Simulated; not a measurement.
```xyz
7
charge 0, multiplicity 1
B    -1.5548    0.1773   -0.0792
Si   -0.2907    0.1950   -1.6053
C     0.9171   -0.0528   -0.1884
O     1.6596   -0.3134    0.6291
H    -2.6858    0.3274   -0.4457
H    -1.3340    0.0155    1.0842
H    -0.8219    1.3132   -0.5192
```

Describe the molecule in this file.

The molecule is CH₃BOSi. This geometry has C1 symmetry. Coordination, clear cases only: 1 Si trigonal pyramidal; 1 C linear.

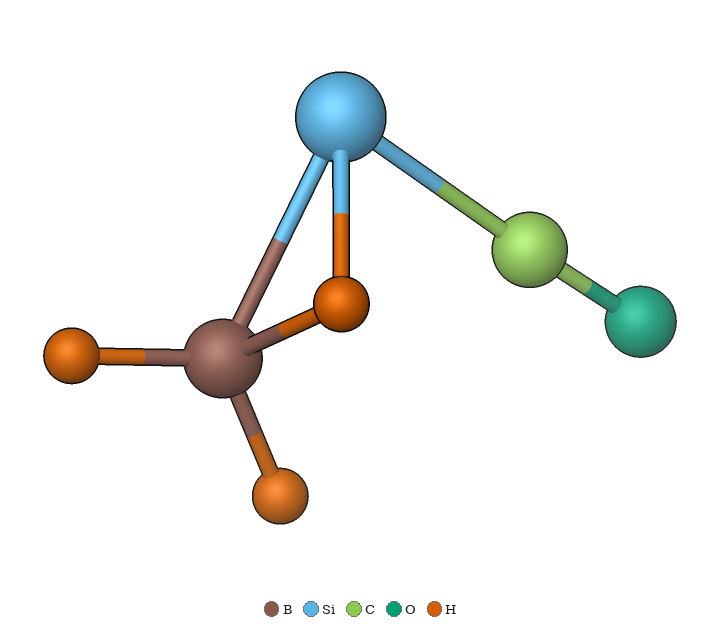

(Drawn from a calculation with the program.)

The B3LYP-D4/def2-TZVPP run behind this (7 atoms in its input) took 2.4 s of wall time on 2 threads of Arm Neoverse V1. The host was shared with other jobs. The program was a development build.
